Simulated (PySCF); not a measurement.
# CH6O3Si: NMR shifts at several levels of theory

How much do the NMR shifts of CH6O3Si (`CO[SiH](O)O`) depend on the level of theory, and what does each level cost?

Computed with PySCF 2.14.0, with density-fitted response routines of our own, on a single molecule in the gas phase. Atoms are numbered from 0 throughout.

## Step 1: The starting structure

11 atoms, charge 0, multiplicity 1; geometry from: GFN2-xTB. The atoms were then displaced at random by about 0.01 Å, so the start is not that level's minimum.

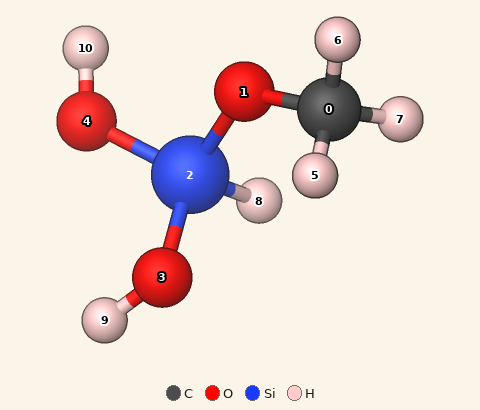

The starting geometry (carbon dark grey, oxygen red, silicon blue, hydrogen pink), atoms numbered.

## Step 2: Optimising the geometry at PBE0-D3(BJ)/def2-SVP

Job settings and geometry (Å):

```
{"job": {"xc": "PBE0", "basis": "def2-SVP", "d3": "d3bj", "grid": 1, "shake": 0.01, "kind": "geom"}, "charge": 0, "multiplicity": 1}
C      1.791670     0.225470     0.167540
O      0.433360     0.653960     0.252640
Si    -0.869440    -0.047200    -0.436590
O     -0.856000    -1.619960    -0.052400
O     -2.161730     0.669030     0.191090
H      1.868540    -0.798940     0.421590
H      2.364650     0.854040     0.858480
H      2.164130     0.405550    -0.856260
H     -0.827450     0.108100    -1.860610
H     -1.725190    -2.085210    -0.040410
H     -2.144430     1.609340     0.379190
```

Run with:

```sh
$ OMP_NUM_THREADS=1 python probes_run.py task.json out
```

One launch serves the whole session: the jobs run in the order shown.

What it wrote:

```text
step   0  E = -556.29189452  max force = 0.039185
step   1  E = -556.29780226  max force = 0.007969
step   2  E = -556.29805103  max force = 0.001259
step   3  E = -556.29809300  max force = 0.001277
step   4  E = -556.29811767  max force = 0.001258
step   5  E = -556.29813592  max force = 0.000650
step   6  E = -556.29816588  max force = 0.001585
step   7  E = -556.29824992  max force = 0.004272
step   8  E = -556.29840095  max force = 0.005580
step   9  E = -556.29324063  max force = 0.015071
step  10  E = -556.29827204  max force = 0.010064
step  11  E = -556.29904020  max force = 0.006546
step  12  E = -556.29929733  max force = 0.004579
step  13  E = -556.29970289  max force = 0.003063
step  14  E = -556.29982733  max force = 0.003043
step  15  E = -556.30001487  max force = 0.002063
step  16  E = -556.30009491  max force = 0.000975
step  17  E = -556.30012037  max force = 0.000962
step  18  E = -556.30014485  max force = 0.001061
step  19  E = -556.30017508  max force = 0.000877
step  20  E = -556.30020229  max force = 0.001043
step  21  E = -556.30023639  max force = 0.001266
step  22  E = -556.30027141  max force = 0.001055
step  23  E = -556.30029853  max force = 0.001053
step  24  E = -556.30031317  max force = 0.000557
step  25  E = -556.30032216  max force = 0.000448
optimisation converged
```

It took 60 s on 1 thread of Intel Xeon 6975P-C, shared host; peak memory 0.44 GiB.

Along the way: (the energy doesn't fall at every step)

```tsv
step	energy from step 0 (eV)	largest force component (eV/Å)
0	0.0000	2.0150
1	-0.1608	0.4098
2	-0.1675	0.0647
3	-0.1687	0.0657
4	-0.1693	0.0647
5	-0.1698	0.0334
6	-0.1707	0.0815
7	-0.1729	0.2197
8	-0.1770	0.2869
9	-0.0366	0.7750
10	-0.1735	0.5175
11	-0.1944	0.3366
12	-0.2014	0.2355
13	-0.2125	0.1575
14	-0.2159	0.1565
15	-0.2210	0.1061
16	-0.2231	0.0501
17	-0.2238	0.0495
18	-0.2245	0.0546
19	-0.2253	0.0451
20	-0.2261	0.0536
21	-0.2270	0.0651
22	-0.2279	0.0543
23	-0.2287	0.0541
24	-0.2291	0.0286
25	-0.2293	0.0230
```

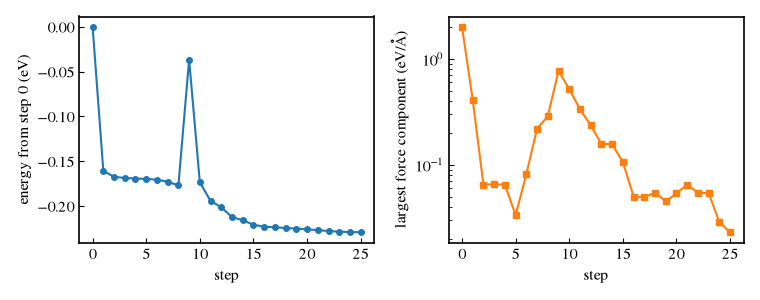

Energy and force, step by step.

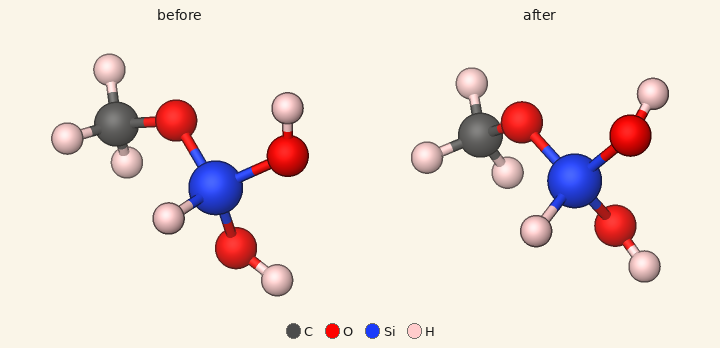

The geometry before (left) and after (right).

Distances of close pairs at the start and the end, largest changes first:

```tsv
bond	before (Å)	after (Å)	change (Å)
Si2–H8	1.433	1.482	+0.049
C0–H5	1.058	1.103	+0.045
Si2–O4	1.605	1.647	+0.042
Si2–O3	1.619	1.659	+0.040
O3–H9	0.986	0.961	-0.025
C0–O1	1.427	1.402	-0.025
O1–Si2	1.632	1.646	+0.014
C0–H6	1.096	1.101	+0.005
```

The end geometry stands in the next job.

```tsv
at the end point	value
point group (found at 0.08 Å tolerance)	C1
rotational constants (GHz, main isotopes)	6.432, 3.059, 2.304
dipole moment (D)	1.38
```

## Step 3: Shielding tensors: PBE0/6-31G*

Job settings and geometry (Å):

```
{"job": {"kind": "nmr", "xc": "PBE0", "basis": "6-31G*", "pop": true}, "charge": 0, "multiplicity": 1}
C      1.772227    -0.007076     0.126481
O      0.596812     0.733618    -0.061220
Si    -0.866545     0.142960    -0.529322
O     -1.028259    -1.292000     0.287251
O     -2.015190     1.260192    -0.149328
H      1.565347    -1.016140     0.521346
H      2.415991     0.521539     0.846552
H      2.334774    -0.109688    -0.818454
H     -0.999036    -0.064990    -1.991036
H     -1.784106    -1.840355     0.060346
H     -1.953702     1.646353     0.730027
```

Method: GIAO PBE0/6-31G* NMR shielding, non-relativistic, gas phase.

What it wrote:

```text
coarse grid: 9688 points
cycle   1  E = -556.4018663852  dE =  6.016e-01  |g| = 1.050e+00  |ddm| = 2.925e+00
cycle   2  E = -556.1881827055  dE =  2.137e-01  |g| = 1.490e+00  |ddm| = 1.805e+00
cycle   3  E = -556.6080532043  dE = -4.199e-01  |g| = 5.661e-02  |ddm| = 1.135e+00
cycle   4  E = -556.6085955331  dE = -5.423e-04  |g| = 2.792e-02  |ddm| = 6.015e-02
cycle   5  E = -556.6087263294  dE = -1.308e-04  |g| = 1.079e-02  |ddm| = 2.425e-02
cycle   6  E = -556.6087476383  dE = -2.131e-05  |g| = 1.676e-03  |ddm| = 8.321e-03
cycle   7  E = -556.6087482902  dE = -6.519e-07  |g| = 3.452e-04  |ddm| = 1.698e-03
final grid: 88992 points
cycle   8  E = -556.5552272961  dE = -1.069e-05  |g| = 7.912e-03  |ddm| = 1.256e-02
cycle   9  E = -556.5552184160  dE =  8.880e-06  |g| = 1.054e-02  |ddm| = 1.187e-02
cycle  10  E = -556.5552399317  dE = -2.152e-05  |g| = 7.245e-04  |ddm| = 6.856e-03
cycle  11  E = -556.5552400493  dE = -1.176e-07  |g| = 9.359e-05  |ddm| = 6.491e-04
cycle  12  E = -556.5552400504  dE = -1.113e-09  |g| = 6.151e-05  |ddm| = 1.037e-04
cycle  13  E = -556.5552400511  dE = -6.839e-10  |g| = 1.274e-05  |ddm| = 4.730e-05
converged SCF energy = -556.5552400511

GIAO shielding tensors (ppm)
atom      isotropic    diamagn.    paramagn.     s11        s22        s33       span
  0 C      144.915     243.570     -98.655    119.899    123.634    191.213     71.314
  1 O      309.553     391.052     -81.499    261.004    312.939    354.716     93.712
  2 Si     451.869     880.635    -428.766    436.931    447.951    470.727     33.796
  3 O      273.342     391.650    -118.308    244.871    265.069    310.086     65.216
  4 O      274.935     390.999    -116.064    236.515    266.390    321.900     85.385
  5 H       28.108      29.046      -0.938     23.120     27.597     33.608     10.488
  6 H       28.512      28.484       0.027     24.446     26.478     34.611     10.165
  7 H       28.421      28.431      -0.010     24.389     26.113     34.762     10.373
  8 H       27.114      29.688      -2.575     23.805     24.103     33.433      9.628
  9 H       30.526      28.197       2.330     23.846     25.125     42.608     18.762
 10 H       30.217      29.101       1.116     23.187     25.479     41.986     18.799
```

Run time: 4.4 s. Hardware: 1 thread of Intel Xeon 6975P-C, shared host; peak memory 0.48 GiB.

Shifts follow as δ = σ(reference) − σ, with reference shieldings (ppm) from runs at the same level and on the same kind of geometry: ¹H TMS 31.96, ¹³C TMS 194.1, ²⁹Si TMS 418.1, ¹⁷O H2O 324.2. The references are single molecules in the gas phase, so shifts against H2O, NH3, PH3, H3PO4 or CFCl3 are not on the usual liquid scales and can be off by tens of ppm. Atoms listed in one row are averaged.

```tsv
atoms	environment	σ (ppm)	δ (ppm)
C0	methyl carbon bonded to O	144.9	49.2
H8	hydrogen on a silicon bonded to 3 O	27.11	4.85
H5, H6, H7	hydrogen on a methyl carbon bonded to O	28.35	3.62
H9, H10	hydrogen on an oxygen bonded to Si	30.37	1.59
O3, O4	oxygen bonded to Si, H	274.1	50.0
O1	oxygen bonded to C, Si	309.6	14.6
Si2	silicon bonded to 3 O, H	451.9	-33.8
```

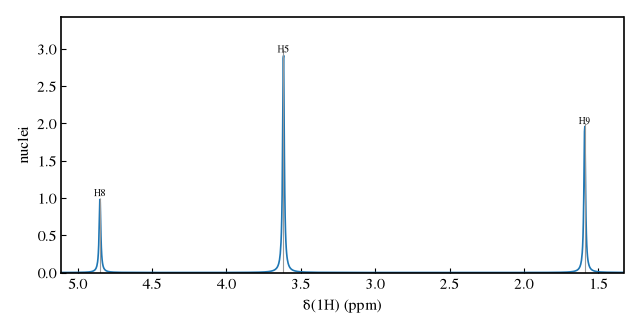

¹H lines at the computed shifts, without couplings. Lines are broadened to a width of 0.01 ppm (Lorentzian).

Charges from the same density, by scheme (e):

```tsv
atoms	Mulliken	IAO	Hirshfeld	ESP fit
C0	-0.26	-0.19	-0.01	-0.10
O1	-0.57	-0.64	-0.24	-0.41
Si2	1.00	1.45	0.46	0.88
O3, O4	-0.74	-0.78	-0.31	-0.70
```

Mulliken charges:

```tsv
atom	value (e)
C0	-0.26
O1	-0.57
Si2	1.00
O3	-0.75
O4	-0.72
H5	0.18
H6	0.18
H7	0.17
H8	-0.12
H9	0.44
H10	0.45
```

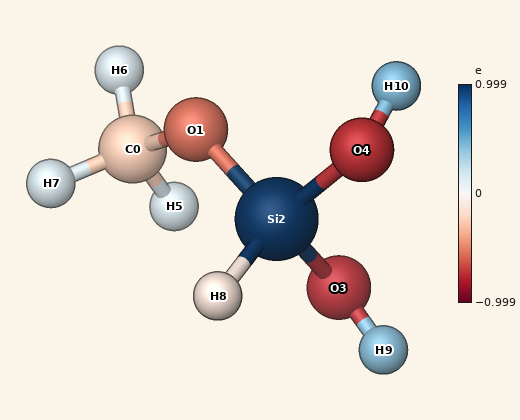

Mulliken charges, as colours on the atoms.

Mayer bond orders: C0–O1 0.90, O1–Si2 1.02, Si2–O3 1.03, Si2–O4 1.09.

## Step 4: NMR shieldings: PBE0/6-311+G(2d,p)

Same as in step 3 but for these lines:

```diff
@@ -1,2 +1,2 @@
-{"job": {"kind": "nmr", "xc": "PBE0", "basis": "6-31G*", "pop": true}, "charge": 0, "multiplicity": 1}
+{"job": {"kind": "nmr", "xc": "PBE0", "basis": "6-311+G(2d,p)", "pop": true}, "charge": 0, "multiplicity": 1}
 C      1.772227    -0.007076     0.126481
```

Method: GIAO PBE0/6-311+G(2d,p) NMR shielding, non-relativistic, gas phase.

What it wrote:

```text
coarse grid: 9688 points
cycle   1  E = -556.4755397145  dE =  5.840e-01  |g| = 1.109e+00  |ddm| = 2.684e+00
cycle   2  E = -556.1722121464  dE =  3.033e-01  |g| = 1.698e+00  |ddm| = 1.705e+00
cycle   3  E = -556.6873442938  dE = -5.151e-01  |g| = 7.404e-02  |ddm| = 1.136e+00
cycle   4  E = -556.6881245375  dE = -7.802e-04  |g| = 3.888e-02  |ddm| = 7.640e-02
cycle   5  E = -556.6883501891  dE = -2.257e-04  |g| = 1.494e-02  |ddm| = 2.997e-02
cycle   6  E = -556.6883869403  dE = -3.675e-05  |g| = 1.732e-03  |ddm| = 8.739e-03
cycle   7  E = -556.6883875315  dE = -5.912e-07  |g| = 6.455e-04  |ddm| = 1.554e-03
final grid: 88992 points
cycle   8  E = -556.7024271502  dE = -4.591e-05  |g| = 1.040e-02  |ddm| = 2.416e-02
cycle   9  E = -556.7024100698  dE =  1.708e-05  |g| = 1.420e-02  |ddm| = 1.199e-02
cycle  10  E = -556.7024446859  dE = -3.462e-05  |g| = 1.120e-03  |ddm| = 7.547e-03
cycle  11  E = -556.7024449022  dE = -2.163e-07  |g| = 3.699e-04  |ddm| = 9.035e-04
cycle  12  E = -556.7024449306  dE = -2.838e-08  |g| = 1.047e-04  |ddm| = 2.626e-04
cycle  13  E = -556.7024449323  dE = -1.728e-09  |g| = 2.465e-05  |ddm| = 6.465e-05
cycle  14  E = -556.7024449324  dE = -1.075e-10  |g| = 2.857e-06  |ddm| = 1.864e-05
converged SCF energy = -556.7024449324

GIAO shielding tensors (ppm)
atom      isotropic    diamagn.    paramagn.     s11        s22        s33       span
  0 C      135.883     242.607    -106.724    108.536    111.438    187.675     79.139
  1 O      296.369     390.855     -94.486    245.950    301.381    341.775     95.825
  2 Si     394.026     873.709    -479.684    376.213    389.472    416.392     40.179
  3 O      260.999     389.171    -128.172    223.810    253.469    305.717     81.907
  4 O      266.878     387.446    -120.568    226.782    254.863    318.987     92.205
  5 H       27.520      29.178      -1.658     22.817     26.734     33.009     10.192
  6 H       28.001      29.655      -1.654     23.999     25.814     34.190     10.191
  7 H       27.942      29.079      -1.137     23.913     25.525     34.387     10.474
  8 H       26.545      27.909      -1.364     23.441     23.819     32.376      8.934
  9 H       30.217      30.484      -0.267     23.766     24.838     42.047     18.280
 10 H       30.287      31.779      -1.491     23.412     25.607     41.843     18.430
```

It took 11 s on 1 thread of Intel Xeon 6975P-C, shared host; peak memory 0.86 GiB.

In short: δ C0 50.6, O3 62.6, O1 30.2, Si2 -49.6, H8 4.96, H5 3.69 ppm (means over like atoms).

## Step 5: Nuclear shieldings: PBE0/def2-SVP

Same as in step 4 but for these lines:

```diff
@@ -1,2 +1,2 @@
-{"job": {"kind": "nmr", "xc": "PBE0", "basis": "6-311+G(2d,p)", "pop": true}, "charge": 0, "multiplicity": 1}
+{"job": {"kind": "nmr", "xc": "PBE0", "basis": "def2-SVP", "pop": true}, "charge": 0, "multiplicity": 1}
 C      1.772227    -0.007076     0.126481
```

With the program's defaults for keys left out, this is: GIAO PBE0/def2-SVP NMR shielding, non-relativistic, gas phase.

What it wrote:

```text
coarse grid: 9688 points
cycle   1  E = -556.0023530593  dE =  5.702e-01  |g| = 1.050e+00  |ddm| = 3.211e+00
cycle   2  E = -555.7913620249  dE =  2.110e-01  |g| = 1.485e+00  |ddm| = 1.893e+00
cycle   3  E = -556.2062459719  dE = -4.149e-01  |g| = 5.753e-02  |ddm| = 1.197e+00
cycle   4  E = -556.2067901539  dE = -5.442e-04  |g| = 2.865e-02  |ddm| = 6.143e-02
cycle   5  E = -556.2069236878  dE = -1.335e-04  |g| = 1.097e-02  |ddm| = 2.595e-02
cycle   6  E = -556.2069457116  dE = -2.202e-05  |g| = 1.438e-03  |ddm| = 8.690e-03
cycle   7  E = -556.2069461764  dE = -4.648e-07  |g| = 3.490e-04  |ddm| = 1.678e-03
final grid: 88992 points
cycle   8  E = -556.2940637434  dE = -1.669e-05  |g| = 8.927e-03  |ddm| = 1.815e-02
cycle   9  E = -556.2940514699  dE =  1.227e-05  |g| = 1.214e-02  |ddm| = 1.416e-02
cycle  10  E = -556.2940792936  dE = -2.782e-05  |g| = 7.076e-04  |ddm| = 8.249e-03
cycle  11  E = -556.2940794083  dE = -1.147e-07  |g| = 1.293e-04  |ddm| = 7.241e-04
cycle  12  E = -556.2940794108  dE = -2.488e-09  |g| = 7.061e-05  |ddm| = 1.318e-04
cycle  13  E = -556.2940794117  dE = -8.938e-10  |g| = 1.188e-05  |ddm| = 5.351e-05
converged SCF energy = -556.2940794117

GIAO shielding tensors (ppm)
atom      isotropic    diamagn.    paramagn.     s11        s22        s33       span
  0 C      145.567     241.490     -95.923    120.492    123.506    192.702     72.210
  1 O      312.173     394.469     -82.296    261.928    320.324    354.265     92.337
  2 Si     464.603     883.311    -418.708    450.184    461.616    482.009     31.826
  3 O      283.314     386.046    -102.732    255.112    275.422    319.408     64.296
  4 O      284.514     386.436    -101.923    249.538    278.227    325.775     76.237
  5 H       27.634      30.131      -2.496     22.700     27.007     33.196     10.495
  6 H       27.974      28.566      -0.593     23.821     25.755     34.346     10.524
  7 H       28.010      28.770      -0.760     23.932     25.596     34.503     10.571
  8 H       26.975      30.380      -3.405     23.694     24.004     33.226      9.532
  9 H       30.007      30.604      -0.597     23.078     24.256     42.688     19.610
 10 H       29.720      31.832      -2.112     22.278     24.744     42.138     19.861
```

Run time: 5.1 s. Hardware: 1 thread of Intel Xeon 6975P-C, shared host; peak memory 0.53 GiB.

In short: δ C0 48.2, O3 59.1, O1 30.9, Si2 -57.4, H8 4.37, H5 3.47 ppm (means over like atoms).

## Step 6: NMR shieldings: PBE0/def2-TZVP

Same as in step 5 but for these lines:

```diff
@@ -1,2 +1,2 @@
-{"job": {"kind": "nmr", "xc": "PBE0", "basis": "def2-SVP", "pop": true}, "charge": 0, "multiplicity": 1}
+{"job": {"kind": "nmr", "xc": "PBE0", "basis": "def2-TZVP", "pop": true}, "charge": 0, "multiplicity": 1}
 C      1.772227    -0.007076     0.126481
```

Method: GIAO PBE0/def2-TZVP NMR shielding, non-relativistic, gas phase.

What it wrote:

```text
coarse grid: 9688 points
cycle   1  E = -556.5244686229  dE =  5.746e-01  |g| = 1.113e+00  |ddm| = 2.419e+00
cycle   2  E = -556.2387882875  dE =  2.857e-01  |g| = 1.681e+00  |ddm| = 1.559e+00
cycle   3  E = -556.7369013032  dE = -4.981e-01  |g| = 6.958e-02  |ddm| = 1.037e+00
cycle   4  E = -556.7375791760  dE = -6.779e-04  |g| = 3.862e-02  |ddm| = 5.506e-02
cycle   5  E = -556.7378080810  dE = -2.289e-04  |g| = 1.393e-02  |ddm| = 2.430e-02
cycle   6  E = -556.7378400770  dE = -3.200e-05  |g| = 1.825e-03  |ddm| = 7.444e-03
cycle   7  E = -556.7378407615  dE = -6.845e-07  |g| = 5.426e-04  |ddm| = 1.623e-03
final grid: 88992 points
cycle   8  E = -556.7344449396  dE = -4.089e-05  |g| = 9.280e-03  |ddm| = 2.450e-02
cycle   9  E = -556.7344317408  dE =  1.320e-05  |g| = 1.271e-02  |ddm| = 9.698e-03
cycle  10  E = -556.7344595739  dE = -2.783e-05  |g| = 9.643e-04  |ddm| = 5.995e-03
cycle  11  E = -556.7344597441  dE = -1.702e-07  |g| = 2.695e-04  |ddm| = 7.001e-04
cycle  12  E = -556.7344597584  dE = -1.429e-08  |g| = 8.833e-05  |ddm| = 1.775e-04
cycle  13  E = -556.7344597596  dE = -1.191e-09  |g| = 2.512e-05  |ddm| = 5.353e-05
cycle  14  E = -556.7344597597  dE = -1.088e-10  |g| = 2.881e-06  |ddm| = 1.423e-05
converged SCF energy = -556.7344597597

GIAO shielding tensors (ppm)
atom      isotropic    diamagn.    paramagn.     s11        s22        s33       span
  0 C      135.471     243.247    -107.776    107.954    111.091    187.366     79.411
  1 O      297.323     387.268     -89.946    242.999    303.715    345.255    102.256
  2 Si     385.247     876.644    -491.397    366.991    381.194    407.556     40.565
  3 O      262.711     384.174    -121.463    222.944    254.669    310.520     87.576
  4 O      267.423     384.766    -117.343    226.397    254.347    321.527     95.130
  5 H       27.562      29.617      -2.056     23.018     26.687     32.980      9.963
  6 H       27.998      28.845      -0.847     24.050     25.812     34.132     10.082
  7 H       27.964      29.030      -1.066     24.035     25.549     34.309     10.274
  8 H       26.577      29.655      -3.078     23.548     23.977     32.207      8.660
  9 H       30.089      28.865       1.224     23.606     24.577     42.084     18.478
 10 H       30.109      30.421      -0.312     23.223     25.335     41.770     18.547
```

Run time: 14 s. Hardware: 1 thread of Intel Xeon 6975P-C, shared host; peak memory 0.88 GiB.

This run: δ C0 51.2, O3 67.5, O1 35.2, Si2 -53.7, H8 4.90, H5 3.64 ppm (means over like atoms).

## Step 7: Nuclear shieldings: PBE0/cc-pVDZ

Same as in step 6 but for these lines:

```diff
@@ -1,2 +1,2 @@
-{"job": {"kind": "nmr", "xc": "PBE0", "basis": "def2-TZVP", "pop": true}, "charge": 0, "multiplicity": 1}
+{"job": {"kind": "nmr", "xc": "PBE0", "basis": "cc-pVDZ", "pop": true}, "charge": 0, "multiplicity": 1}
 C      1.772227    -0.007076     0.126481
```

With the program's defaults for keys left out, this is: GIAO PBE0/cc-pVDZ NMR shielding, non-relativistic, gas phase.

What it wrote:

```text
coarse grid: 9688 points
cycle   1  E = -556.3748457195  dE =  6.467e-01  |g| = 1.062e+00  |ddm| = 5.886e+00
cycle   2  E = -556.1516323676  dE =  2.232e-01  |g| = 1.515e+00  |ddm| = 3.195e+00
cycle   3  E = -556.5826828139  dE = -4.311e-01  |g| = 5.946e-02  |ddm| = 1.871e+00
cycle   4  E = -556.5832435286  dE = -5.607e-04  |g| = 3.252e-02  |ddm| = 1.274e-01
cycle   5  E = -556.5834204104  dE = -1.769e-04  |g| = 1.102e-02  |ddm| = 4.848e-02
cycle   6  E = -556.5834427271  dE = -2.232e-05  |g| = 1.580e-03  |ddm| = 1.550e-02
cycle   7  E = -556.5834432940  dE = -5.670e-07  |g| = 3.855e-04  |ddm| = 3.515e-03
final grid: 88992 points
cycle   8  E = -556.5878684956  dE = -1.427e-05  |g| = 7.877e-03  |ddm| = 3.441e-02
cycle   9  E = -556.5878600244  dE =  8.471e-06  |g| = 1.042e-02  |ddm| = 2.439e-02
cycle  10  E = -556.5878810396  dE = -2.102e-05  |g| = 7.792e-04  |ddm| = 1.342e-02
cycle  11  E = -556.5878811740  dE = -1.343e-07  |g| = 1.217e-04  |ddm| = 1.331e-03
cycle  12  E = -556.5878811762  dE = -2.272e-09  |g| = 6.628e-05  |ddm| = 2.555e-04
cycle  13  E = -556.5878811770  dE = -7.678e-10  |g| = 1.513e-05  |ddm| = 9.425e-05
converged SCF energy = -556.5878811770

GIAO shielding tensors (ppm)
atom      isotropic    diamagn.    paramagn.     s11        s22        s33       span
  0 C      147.831     242.606     -94.775    122.327    125.008    196.160     73.833
  1 O      310.722     390.028     -79.307    263.649    318.355    350.162     86.513
  2 Si     465.323     885.197    -419.874    449.103    462.592    484.274     35.170
  3 O      283.208     382.648     -99.440    254.187    277.081    318.357     64.169
  4 O      285.364     384.848     -99.483    252.706    278.870    324.517     71.811
  5 H       27.447      30.151      -2.704     22.474     26.625     33.242     10.768
  6 H       27.844      28.617      -0.773     23.714     25.580     34.237     10.523
  7 H       27.870      28.895      -1.025     23.728     25.488     34.393     10.664
  8 H       26.935      30.799      -3.865     23.577     23.900     33.327      9.749
  9 H       30.258      31.115      -0.857     23.503     24.521     42.750     19.248
 10 H       29.976      31.879      -1.903     22.638     24.950     42.340     19.703
```

Run time: 5.6 s. Hardware: 1 thread of Intel Xeon 6975P-C, shared host; peak memory 0.57 GiB.

This run: δ C0 48.9, O3 59.0, O1 32.6, Si2 -46.7, H8 4.36, H5 3.57 ppm (means over like atoms).

(Part 1 of 2 ends here.)
